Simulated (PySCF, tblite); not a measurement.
# ZnI4 (-2): NMR shieldings, spin-spin couplings, relativistic core levels

What do calculations give for the NMR shieldings, spin-spin couplings, relativistic core levels of ZnI4 (-2) (`[I][Zn-2]([I])([I])[I]`)?

Programs: tblite 0.8.0 and PySCF 2.14.0, with routines of our own; each step states its level. All values are computed. Atoms count from 0.

## (1) The system as given

5 atoms, charge -2, multiplicity 1; geometry from: force field or distance geometry start.

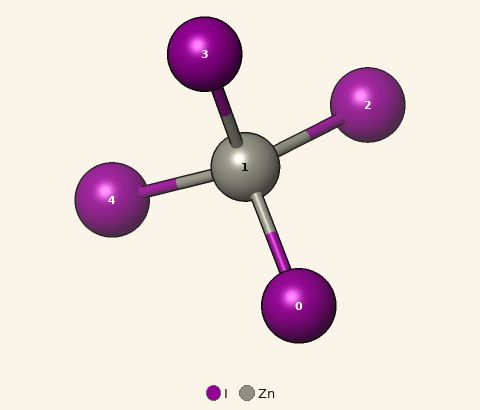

The starting geometry (iodine purple, zinc grey); sticks join atoms by distance alone.

## (2) Geometry optimisation with GFN2-xTB

What the job is given:

```
{"job": {"kind": "relax", "xc": "GFN2-xTB", "basis": "xTB"}, "charge": -2, "multiplicity": 1}
I     -1.071000    -2.065400    -1.072800
Zn    -0.005400     0.004300    -0.011500
I      2.490100     0.085600    -0.628800
I     -0.230500    -0.134000     2.537300
I     -1.174600     2.112200    -0.841400
```

The run is started by

```sh
$ OMP_NUM_THREADS=2 python heavy_run.py task.json out
```

This one command runs all jobs of the session in turn.

The program printed:

```text
step      E/eV     max force
  0    -448.11707    1.110
  1    -448.17733    0.978
  2    -448.43806    0.225
  3    -448.45732    0.068
  4    -448.45872    0.027
  5    -448.45875    0.025
  6    -448.45878    0.020
  7    -448.45883    0.014
  8    -448.45886    0.008
```

The steps of the relaxation:

| step | energy from step 0 (eV) | largest force (eV/Å) |
| --- | --- | --- |
| 0 | 0.0000 | 1.1099 |
| 1 | -0.0603 | 0.9779 |
| 2 | -0.3210 | 0.2254 |
| 3 | -0.3402 | 0.0685 |
| 4 | -0.3417 | 0.0274 |
| 5 | -0.3417 | 0.0252 |
| 6 | -0.3417 | 0.0197 |
| 7 | -0.3418 | 0.0137 |
| 8 | -0.3418 | 0.0082 |

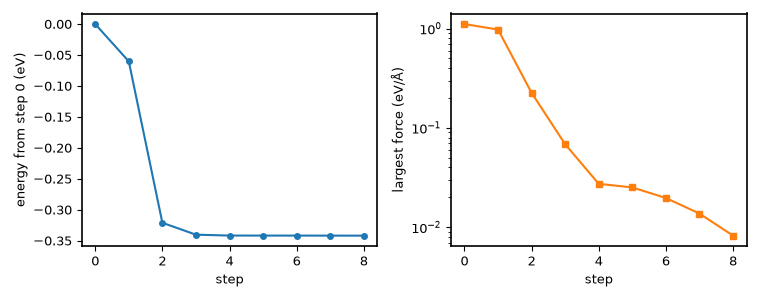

Energy and largest force along the relaxation.

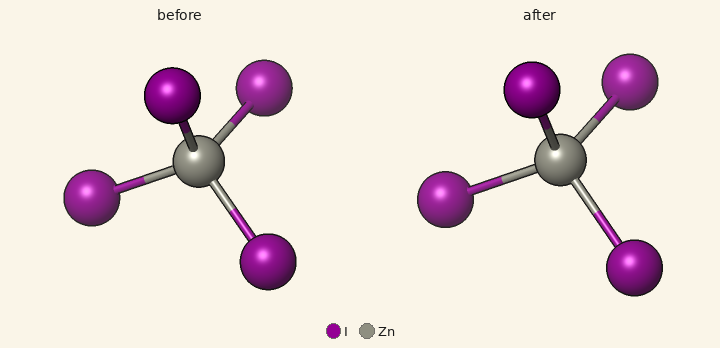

The geometry before (left) and after (right).

Close pairs (by a distance rule), those that changed most:

```csv
bond,before (Å),after (Å),change (Å)
Zn1–I4,2.549,2.744,+0.195
I0–Zn1,2.558,2.744,+0.185
Zn1–I3,2.562,2.742,+0.180
Zn1–I2,2.572,2.744,+0.172
```

The final coordinates are the input of the step that follows.

## (3) Infrared spectrum with GFN2-xTB

What the job is given:

```
{"job": {"kind": "ir", "xc": "GFN2-xTB", "basis": "xTB"}, "charge": -2, "multiplicity": 1}
I     -1.148321    -2.212014    -1.150692
Zn     0.001266     0.001061    -0.006240
I      2.661310     0.093367    -0.674283
I     -0.246744    -0.145471     2.720906
I     -1.258888     2.265910    -0.906877
```

The program printed:

```text
mode    cm-1     km/mol
  1      34.7      0.00
  2      35.0      0.00
  3      53.3      3.76
  4      53.4      3.75
  5      53.5      3.75
  6      94.0      0.00
  7     138.2     49.01
  8     138.4     49.00
  9     138.6     48.95
```

Which atoms move in the most intense modes:

```
cm⁻¹  km/mol                               atoms
  53     3.8  I2 24 %, I0 23 %, I3 23 %, I4 22 %
  53     3.8  I4 24 %, I3 24 %, I2 23 %, I0 22 %
  54     3.8  I0 24 %, I4 23 %, I3 23 %, I2 22 %
 138    49.0                            Zn1 81 %
 138    49.0                   Zn1 81 %, I4 12 %
 139    49.0                            Zn1 81 %
```

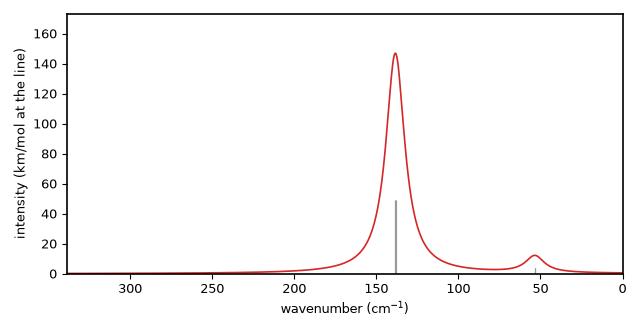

The infrared spectrum from these modes, unscaled. Lines are broadened to a width of 14 cm⁻¹ (Lorentzian).

## (4) Relaxing the molecule at PBE0-D3(BJ)/def2-SVP

What the job is given:

```
{"job": {"xc": "PBE0", "basis": "def2-SVP", "d3": "d3bj", "grid": 1, "maxiter": 30, "shake": 0.01, "kind": "geom"}, "charge": -2, "multiplicity": 1}
I     -1.127910    -2.237570    -1.146510
Zn    -0.004410    -0.003470    -0.008400
I      2.641110     0.091050    -0.682940
I     -0.213510    -0.143210     2.717380
I     -1.261700     2.259230    -0.917430
```

The program printed:

```text
step   0  E = -2970.05163248  max force = 0.004449
step   1  E = -2970.05247806  max force = 0.000640
step   2  E = -2970.05249083  max force = 0.000237
optimisation converged
```

It took 34 s on 2 threads of Arm Neoverse V2, shared host; peak memory 0.69 GiB.

Step by step:

| step | energy from step 0 (eV) | largest force component (eV/Å) |
| --- | --- | --- |
| 0 | 0.0000 | 0.2288 |
| 1 | -0.0230 | 0.0329 |
| 2 | -0.0234 | 0.0122 |

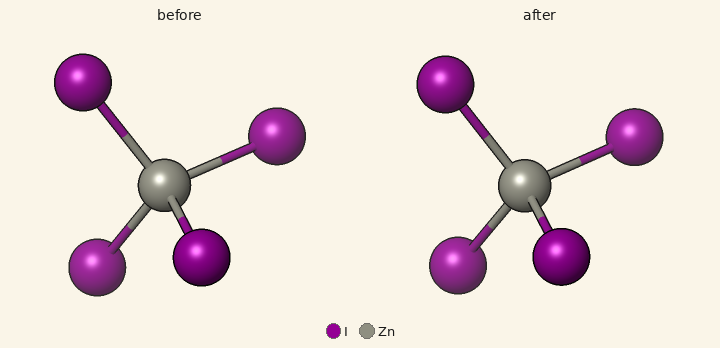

The geometry before (left) and after (right).

Distances of close pairs at the start and the end, largest changes first:

```
  bond  before (Å)  after (Å)  change (Å)
I0–Zn1       2.747      2.692      -0.055
Zn1–I4       2.744      2.691      -0.052
Zn1–I3       2.737      2.691      -0.046
Zn1–I2       2.732      2.692      -0.040
```

The end geometry stands in the next job.

| at the end point | value |
| --- | --- |
| point group (found at 0.08 Å tolerance) | Td |
| rotational constants (GHz, main isotopes) | 0.207, 0.206, 0.206 |

## (5) NMR shieldings: PBE/pcJ-1 I:dyall-v2z Zn:dyall-v2z, spin–orbit

What the job is given:

```
{"job": {"kind": "hnmr", "xc": "PBE", "basis": {"default": "pcJ-1", "I": "dyall-v2z", "Zn": "dyall-v2z"}, "rel": "so"}, "charge": -2, "multiplicity": 1}
I     -1.116254    -2.189613    -1.117919
Zn     0.000728    -0.006607    -0.006156
I      2.606807     0.087576    -0.672819
I     -0.226501    -0.133045     2.672437
I     -1.231200     2.207719    -0.913443
```

Level: PBE/pcJ-1 I:dyall-v2z Zn:dyall-v2z GIAO NMR shielding, X2C with spin-orbit coupling, screened-nuclear two-electron part, Gaussian nuclei, gas phase.

The program printed:

```text
spin-free SCF
coarse grid: 39544 points
cycle   1  E = -30256.8440020841  dE = -1.055e+00  |g| = 1.210e+00  |ddm| = 2.401e+00
cycle   2  E = -30256.4800175875  dE =  3.640e-01  |g| = 2.645e+00  |ddm| = 2.395e+00
cycle   3  E = -30256.9907720438  dE = -5.108e-01  |g| = 2.101e-01  |ddm| = 1.197e+00
cycle   4  E = -30256.9961480025  dE = -5.376e-03  |g| = 1.689e-01  |ddm| = 5.023e-01
cycle   5  E = -30257.0005375396  dE = -4.390e-03  |g| = 4.289e-02  |ddm| = 1.872e-01
cycle   6  E = -30257.0008166567  dE = -2.791e-04  |g| = 1.418e-02  |ddm| = 6.579e-02
cycle   7  E = -30257.0008768733  dE = -6.022e-05  |g| = 1.615e-03  |ddm| = 1.941e-02
cycle   8  E = -30257.0008770607  dE = -1.874e-07  |g| = 1.177e-04  |ddm| = 5.822e-04
final grid: 69216 points
cycle   9  E = -30257.0048315205  dE = -2.757e-05  |g| = 1.226e-02  |ddm| = 2.173e-03
cycle  10  E = -30257.0048314574  dE =  6.318e-08  |g| = 8.812e-04  |ddm| = 7.834e-04
cycle  11  E = -30257.0048310726  dE =  3.848e-07  |g| = 2.307e-03  |ddm| = 1.688e-03
cycle  12  E = -30257.0048315334  dE = -4.608e-07  |g| = 7.295e-05  |ddm| = 1.068e-03
cycle  13  E = -30257.0048315351  dE = -1.717e-09  |g| = 1.512e-05  |ddm| = 1.228e-04
converged SCF energy = -30257.0048315351
two-component SCF
cycle   1  E = -30253.2455320100  dE = -3.025e+04  |FDS-SDF| = 2.442e+02
cycle   2  E = -30261.9810322519  dE = -8.736e+00  |FDS-SDF| = 1.634e-01
cycle   3  E = -30261.9810411198  dE = -8.868e-06  |FDS-SDF| = 3.762e-02
cycle   4  E = -30261.9810081891  dE =  3.293e-05  |FDS-SDF| = 2.996e-02
cycle   5  E = -30261.9810678018  dE = -5.961e-05  |FDS-SDF| = 1.665e-02
cycle   6  E = -30261.9810889826  dE = -2.118e-05  |FDS-SDF| = 1.543e-03
cycle   7  E = -30261.9810892577  dE = -2.750e-07  |FDS-SDF| = 5.043e-04
cycle   8  E = -30261.9810893436  dE = -8.593e-08  |FDS-SDF| = 7.379e-05
cycle   9  E = -30261.9810893444  dE = -8.004e-10  |FDS-SDF| = 9.572e-06
converged, E = -30261.9810893444

Field gradients (au) and densities at the nuclei (bohr^-3)
atom        Vxx        Vyy        Vzz        centre      nuclear mean
  0 I     -1.9918    -1.9966     3.9884     246305.189     238485.226
  1 Zn    -0.0006    -0.0017     0.0022      23181.560      23164.608
  2 I     -1.9875    -1.9915     3.9791     246305.187     238485.224
  3 I     -1.9925    -1.9957     3.9882     246305.188     238485.225
  4 I     -1.9931    -1.9978     3.9910     246305.187     238485.224
without picture change
  0 I                            4.3157                    538523.418
  2 I                            4.3055                    538523.414
  3 I                            4.3154                    538523.415
  4 I                            4.3185                    538523.413

Core orbital energies (eV)
atom   shell        mean    spread
  0 I  1s       -32906.450   0.000
  0 I  2s        -5076.535   0.000
  0 I  3s        -1017.382   0.000
  0 I  4s         -170.975   0.000
  0 I  2p1/2     -4761.533   0.000
  0 I  2p3/2     -4464.576   0.015
  0 I  3p1/2      -887.460   0.000
  0 I  3p3/2      -831.387   0.037
  0 I  4p1/2      -125.656   0.000
  0 I  4p3/2      -114.720   0.099
  0 I  3d3/2      -602.740   0.034
  0 I  3d5/2      -591.105   0.044
  0 I  4d3/2       -41.959   0.116
  0 I  4d5/2       -40.250   0.154
  1 Zn 1s        -9509.241   0.000
  1 Zn 2s        -1150.242   0.000
  1 Zn 3s         -122.158   0.000
  1 Zn 2p1/2     -1011.913   0.000
  1 Zn 2p3/2      -988.347   0.000
  1 Zn 3p1/2       -78.431   0.000
  1 Zn 3p3/2       -75.391   0.000
  2 I  1s       -32906.438   0.000
  2 I  2s        -5076.523   0.000
  2 I  3s        -1017.370   0.000
  2 I  4s         -170.963   0.000
  2 I  2p1/2     -4761.521   0.000
  2 I  2p3/2     -4464.564   0.015
  2 I  3p1/2      -887.447   0.000
  2 I  3p3/2      -831.375   0.037
  2 I  4p1/2      -125.643   0.000
  2 I  4p3/2      -114.708   0.099
  2 I  3d3/2      -602.728   0.034
  2 I  3d5/2      -591.093   0.044
  2 I  4d3/2       -41.947   0.116
  2 I  4d5/2       -40.238   0.153
  3 I  1s       -32906.452   0.000
  3 I  2s        -5076.537   0.000
  3 I  3s        -1017.384   0.000
  3 I  4s         -170.976   0.000
  3 I  2p1/2     -4761.535   0.000
  3 I  2p3/2     -4464.578   0.015
  3 I  3p1/2      -887.461   0.000
  3 I  3p3/2      -831.389   0.037
  3 I  4p1/2      -125.657   0.000
  3 I  4p3/2      -114.722   0.099
  3 I  3d3/2      -602.741   0.034
  3 I  3d5/2      -591.106   0.044
  3 I  4d3/2       -41.961   0.116
  3 I  4d5/2       -40.252   0.154
  4 I  1s       -32906.452   0.000
  4 I  2s        -5076.537   0.000
  4 I  3s        -1017.384   0.000
  4 I  4s         -170.977   0.000
  4 I  2p1/2     -4761.536   0.000
  4 I  2p3/2     -4464.578   0.015
  4 I  3p1/2      -887.462   0.000
  4 I  3p3/2      -831.389   0.037
  4 I  4p1/2      -125.658   0.000
  4 I  4p3/2      -114.722   0.099
  4 I  3d3/2      -602.742   0.034
  4 I  3d5/2      -591.107   0.044
  4 I  4d3/2       -41.961   0.116
  4 I  4d5/2       -40.253   0.153

Shielding tensors (ppm)
atom      isotropic    diamagn.    paramagn.     s11        s22        s33       span
  0 I      5940.31     5089.48      850.83    5679.23    5682.44    6459.27     780.03
  1 Zn     2383.75     2430.64      -46.89    2381.95    2383.97    2385.32       3.37
  2 I      5934.14     5089.50      844.65    5671.43    5673.71    6457.29     785.86
  3 I      5939.97     5089.49      850.48    5679.62    5681.50    6458.79     779.17
  4 I      5940.43     5089.49      850.94    5680.32    5681.95    6459.01     778.69
```

It took 6.4 min on 2 threads of Arm Neoverse V2, shared host; peak memory 3 GiB.

Key values:

```
                       quantity       value
energy from spin-orbit coupling  -4.9763 Eh
```

(Continued in part 2 of 2.)
